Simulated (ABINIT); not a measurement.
**Si2Cl: positron calculation (part 1 of 2)**

System: Si2Cl (R-3m, 3 atoms in the cell).
Method: Kohn-Sham DFT of a periodic cell, PBE, JTH PAW PBE v2.0, no spin polarisation (ABINIT 10.8.3).

The structure was built on a prototype by a generator; it need not be a known phase.

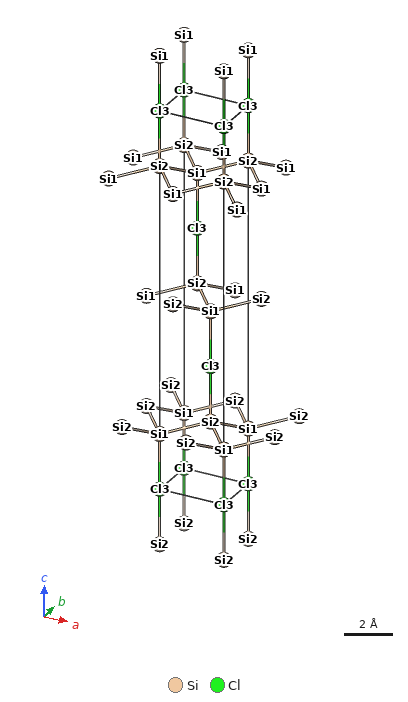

Figure 1. The structure (ball-and-stick view of the cell 3 times as large as that of the calculation, set on its symmetry axes, seen slightly off an axis; neighbours outside the cell are drawn fainter; atoms are numbered from 1 in the order of the input). An atom can appear more than once, as a periodic image.

Input file
```
# Datasets
ndtset 2

# Pseudopotentials
pp_dirpath "./"
pseudos "Si.GGA_PBE-JTH.xml, Cl.GGA_PBE-JTH.xml"

# Structure
acell 3*1.0
rprim
     3.6668056750     2.1170412802    10.3941928841
    -3.6668056750     2.1170412802    10.3941928841
     0.0000000000    -4.2340636631    10.3941928841
ntypat 2
znucl 14 17
natom 3
typat 1 1 2
xred
   0.1457800000   0.1457800000   0.1457800000
   0.8542200000   0.8542200000   0.8542200000
            0.0            0.0            0.0

# Plane-wave basis
ecut 25.0
pawecutdg 47.0

# Exchange and correlation
ixc 11

# SCF cycle
nstep 80

# Output
iomode 3
prteig 0
prtebands 0
prtwf 0

# Dataset 1: electrons
kptopt1 1
ngkpt1 6 6 6
nshiftk1 1
shiftk1 0.0 0.0 0.0
nband1 12
occopt1 3
tsmear1 0.05 eV
tolvrs1 1.0e-10
prtden1 1

# Dataset 2: positron in the electrons' density
positron2 1
ixcpositron2 11
getden2 1
kptopt2 0
nkpt2 1
kpt2 0.0 0.0 0.0
nband2 1
occopt2 2
occ2 1.0
posocc2 1.0
toldfe2 1.0e-7
nline2 10
nnsclo2 2
optforces2 0
optstress2 0
prtden2 0
```

Run on 1 thread of Arm Neoverse V2, 112 GiB of memory available, shared host.

Launch command:
```bash
abinit run.abi > log 2>&1
```

Output
```
.Version 10.8.3 of ABINIT
 DATASET    1 : space group R-3 m (#166); Bravais hR (rhombohedral)
================================================================================
 Values of the parameters that define the memory need for DATASET  1.
     intxc =       0    ionmov =       0      iscf =      17    lmnmax =       8
     lnmax =       4     mgfft =      54  mpssoang =       2    mqgrid =    3001
     natom =       3  nloc_mem =       2    nspden =       1   nspinor =       1
    nsppol =       1      nsym =      12    n1xccc =       1    ntypat =       2
    occopt =       3   xclevel =       2
       mpw =        2910          nfft =      157464          nkpt =          32
 PAW method is used; the additional fine FFT grid is defined by:
   mgfftf=        72    nfftf =    373248
================================================================================
================================================================================

 DATASET    2 : space group R-3 m (#166); Bravais hR (rhombohedral)
================================================================================
 Values of the parameters that define the memory need for DATASET  2.
     intxc =       0    ionmov =       0      iscf =      17    lmnmax =       8
     lnmax =       4     mgfft =      54  mpssoang =       2    mqgrid =    3001
     natom =       3  nloc_mem =       2    nspden =       1   nspinor =       1
    nsppol =       1      nsym =      12    n1xccc =       1    ntypat =       2
    occopt =       2   xclevel =       2
       mpw =        1443          nfft =      157464          nkpt =           1
 PAW method is used; the additional fine FFT grid is defined by:
   mgfftf=        72    nfftf =    373248
================================================================================
================================================================================

--------------------------------------------------------------------------------
------------- Echo of variables that govern the present computation ------------
--------------------------------------------------------------------------------
 -outvars: echo values of preprocessed input variables --------
            acell      1.1223482637E+01  1.1223482637E+01  1.1223482637E+01 Bohr
              amu      2.80855000E+01  3.54527000E+01
             ecut      2.50000000E+01 Hartree
           getden1          0
           getden2          1
              ixc          11
      ixcpositron1          1
      ixcpositron2         11
           jdtset        1    2
           kptopt1          1
           kptopt2          0
         kptrlatt        6    0    0      0    6    0      0    0    6
          kptrlen1     4.40017069E+01
          kptrlen2     3.00000000E+01
            natom           3
            nband1         12
            nband2          1
           ndtset           2
            ngfft          54      54      54
          ngfftdg          72      72      72
             nkpt1         32
             nkpt2          1
            nline1          4
            nline2         10
           nnsclo1          0
           nnsclo2          2
            nstep          80
             nsym          12
           ntypat           2
           occopt1          3
           occopt2          2
        optforces1          2
        optforces2          0
        optstress1          1
        optstress2          0
        pawecutdg      4.70000000E+01 Hartree
         positron1          0
         positron2          1
           prtden1          1
           prtden2          0
        prtebands           0
           prteig           0
            prtwf           0
            rprim      3.2670851036E-01  1.8862614066E-01  9.2611107774E-01
                      -3.2670879876E-01  1.8862564114E-01  9.2611107774E-01
                       2.8839836130E-07 -3.7725009807E-01  9.2611142068E-01
           shiftk1     0.00000000E+00  0.00000000E+00  0.00000000E+00
           shiftk2     5.00000000E-01  5.00000000E-01  5.00000000E-01
          spgroup         166
           toldfe1     0.00000000E+00 Hartree
           toldfe2     1.00000000E-07 Hartree
           tolvrs1     1.00000000E-10
           tolvrs2     0.00000000E+00
           tsmear1     1.83746611E-03 Hartree
           tsmear2     1.00000000E-02 Hartree
            typat      1  1  2
           useylm           1
           xangst     -7.9483557580E-18  1.4578029886E-06  2.4055318142E+00
                      -8.7705964334E-17  8.5422175125E-06  1.4095578175E+01
                       0.0000000000E+00  0.0000000000E+00  0.0000000000E+00
            xcart     -1.5020215534E-17  2.7548483941E-06  4.5457963159E+00
                      -1.6574025220E-16  1.6142451607E-05  2.6636782336E+01
                       0.0000000000E+00  0.0000000000E+00  0.0000000000E+00
             xred      1.4578000000E-01  1.4578000000E-01  1.4578000000E-01
                       8.5422000000E-01  8.5422000000E-01  8.5422000000E-01
                       0.0000000000E+00  0.0000000000E+00  0.0000000000E+00
            znucl       14.00000   17.00000

================================================================================

 chkinp: Checking input parameters for consistency, jdtset=   1.

 chkinp: Checking input parameters for consistency, jdtset=   2.

================================================================================
== DATASET  1 ==================================================================

--- !DatasetInfo
iteration_state: {dtset: 1, }
dimensions: {natom: 3, nkpt: 32, mband: 12, nsppol: 1, nspinor: 1, nspden: 1, mpw: 2910, }
cutoff_energies: {ecut:  25.0, pawecutdg:  47.0, }
electrons: {nelect:   1.50000000E+01, charge:   0.00000000E+00, occopt:   3.00000000E+00, tsmear:   1.83746611E-03, }
meta: {optdriver: 0, ionmov: 0, optcell: 0, iscf: 17, paral_kgb: 0, }
...

 Exchange-correlation functional for the present dataset will be:
  GGA: Perdew-Burke-Ernzerhof functional - ixc=11
  J.P.Perdew, K.Burke, M.Ernzerhof, PRL 77, 3865 (1996)

 Real(R)+Recip(G) space primitive vectors, cartesian coordinates (Bohr,Bohr^-1):
 R(1)=  3.6668073  2.1170422 10.3941916  G(1)=  0.1363583  0.0787267  0.0320691
 R(2)= -3.6668105  2.1170366 10.3941916  G(2)= -0.1363584  0.0787264  0.0320691
 R(3)=  0.0000032 -4.2340599 10.3941955  G(3)=  0.0000001 -0.1574530  0.0320693
 Unit cell volume ucvol=  4.8412549E+02 bohr^3
 Angles (23,13,12)=  3.81382510E+01  3.81382510E+01  3.81382510E+01 degrees

 Coarse grid specifications (used for wave-functions):

 getcut: wavevector=  0.0000  0.0000  0.0000  ngfft=  54  54  54
         ecut(hartree)=     25.000   => boxcut(ratio)=   2.13792

 Fine grid specifications (used for densities):

 getcut: wavevector=  0.0000  0.0000  0.0000  ngfft=  72  72  72
         ecut(hartree)=     47.000   => boxcut(ratio)=   2.07898

--- Pseudopotential description ------------------------------------------------
- pspini: atom type   1  psp file is ./Si.GGA_PBE-JTH.xml
 Pseudopotential format is: paw10
 basis_size (lnmax)=  4 (lmn_size=  8), orbitals=   0   0   1   1
 Spheres core radius: rc_sph= 1.90944987
 Shapefunction is BESSEL type: shapef(r,l)=aa(1,l)*jl(q(1,l)*r)+aa(2,l)*jl(q(2,l)*r)
 Radius for shape functions =  1.60149249
 Compensation charge density is not taken into account in XC energy/potential

- pspini: atom type   2  psp file is ./Cl.GGA_PBE-JTH.xml
 Pseudopotential format is: paw10
 basis_size (lnmax)=  4 (lmn_size=  8), orbitals=   0   0   1   1
 Spheres core radius: rc_sph= 1.80364889
 Shapefunction is SIN type: shapef(r)=[sin(pi*r/rshp)/(pi*r/rshp)]**2
 Radius for shape functions =  1.25423680
 Compensation charge density is not taken into account in XC energy/potential

   2.12533670E+02                                ecore*ucvol(ha*bohr**3)
--------------------------------------------------------------------------------

================================================================================

--- !BeginCycle
iteration_state: {dtset: 1, }
solver: {iscf: 17, nstep: 80, nline: 4, wfoptalg: 10, }
tolerances: {tolvrs: 1.00E-10, }
...

     iter   Etot(hartree)      deltaE(h)  residm     nres2
 ETOT  1  -23.083366677353    -2.308E+01 2.986E-02 1.124E+01
 ETOT  2  -23.106227753245    -2.286E-02 9.360E-03 1.748E+00
 ETOT  3  -23.105345291044     8.825E-04 3.207E-03 7.331E-02
 ETOT  4  -23.105536013073    -1.907E-04 7.408E-04 1.204E-02
 ETOT  5  -23.105609109821    -7.310E-05 1.366E-04 3.777E-03
 ETOT  6  -23.105636144962    -2.704E-05 4.161E-05 7.724E-04
 ETOT  7  -23.105643865294    -7.720E-06 2.368E-05 1.271E-04
 ETOT  8  -23.105646065711    -2.200E-06 3.113E-05 2.970E-05
 ETOT  9  -23.105646795812    -7.301E-07 1.594E-05 8.296E-06
 ETOT 10  -23.105647086787    -2.910E-07 2.196E-05 1.111E-06
 ETOT 11  -23.105647204995    -1.182E-07 1.093E-05 4.644E-07
 ETOT 12  -23.105647255235    -5.024E-08 1.491E-05 8.250E-08
 ETOT 13  -23.105647277574    -2.234E-08 7.260E-06 1.697E-08
 ETOT 14  -23.105647287688    -1.011E-08 9.840E-06 7.635E-09
 ETOT 15  -23.105647292318    -4.630E-09 4.723E-06 1.061E-09
 ETOT 16  -23.105647294508    -2.190E-09 6.379E-06 1.549E-09
 ETOT 17  -23.105647295559    -1.051E-09 3.031E-06 1.841E-10
 ETOT 18  -23.105647296029    -4.699E-10 4.088E-06 1.979E-10
 ETOT 19  -23.105647296279    -2.506E-10 1.927E-06 4.135E-11

 At SCF step   19       nres2   =  4.14E-11 < tolvrs=  1.00E-10 =>converged.

 Cartesian components of stress tensor (hartree/bohr^3)
  sigma(1 1)= -6.54852200E-07  sigma(3 2)=  2.94659447E-12
  sigma(2 2)= -6.54852200E-07  sigma(3 1)=  0.00000000E+00
  sigma(3 3)=  4.20734636E-06  sigma(2 1)=  0.00000000E+00

--- !ResultsGS
iteration_state: {dtset: 1, }
comment   : Summary of ground state results
lattice_vectors:
- [  3.6668073,   2.1170422,  10.3941916, ]
- [ -3.6668105,   2.1170366,  10.3941916, ]
- [  0.0000032,  -4.2340599,  10.3941955, ]
lattice_lengths: [  11.22348,   11.22348,   11.22348, ]
lattice_angles: [ 38.138,  38.138,  38.138, ] # degrees, (23, 13, 12)
lattice_volume:   4.8412549E+02
convergence: {deltae: -2.506E-10, res2:  4.135E-11, residm:  1.927E-06, diffor: null, }
etotal    :  -2.31056473E+01
entropy   :   0.00000000E+00
fermie    :   1.34600057E-01
cartesian_stress_tensor: # hartree/bohr^3
- [ -6.54852200E-07,   0.00000000E+00,   0.00000000E+00, ]
- [  0.00000000E+00,  -6.54852200E-07,   2.94659447E-12, ]
- [  0.00000000E+00,   2.94659447E-12,   4.20734636E-06, ]
pressure_GPa:  -2.8417E-02
xred      :
- [  1.4578E-01,   1.4578E-01,   1.4578E-01, Si]
- [  8.5422E-01,   8.5422E-01,   8.5422E-01, Si]
- [  0.0000E+00,   0.0000E+00,   0.0000E+00, Cl]
cartesian_forces: # hartree/bohr
- [ -7.24761269E-20,   2.02390979E-10,   3.33966896E-04, ]
- [  7.24761443E-20,  -2.02390979E-10,  -3.33966896E-04, ]
- [ -1.74005464E-26,   2.27614600E-20,  -0.00000000E+00, ]
force_length_stats: {min:   2.27614600E-20, max:   3.33966896E-04, mean:   2.22644597E-04, }
...

 Integrated electronic density in atomic spheres:
 ------------------------------------------------
 Atom  Sphere_radius  Integrated_density
    1        1.90945          1.50465775
    2        1.90945          1.50465775
    3        1.80365          4.33215675

================================================================================

 ----iterations are completed or convergence reached----
```

Cost: the ABINIT run behind this (3 atoms in its input) took 98 s on one thread of Arm Neoverse V2. The machine was shared with other jobs.
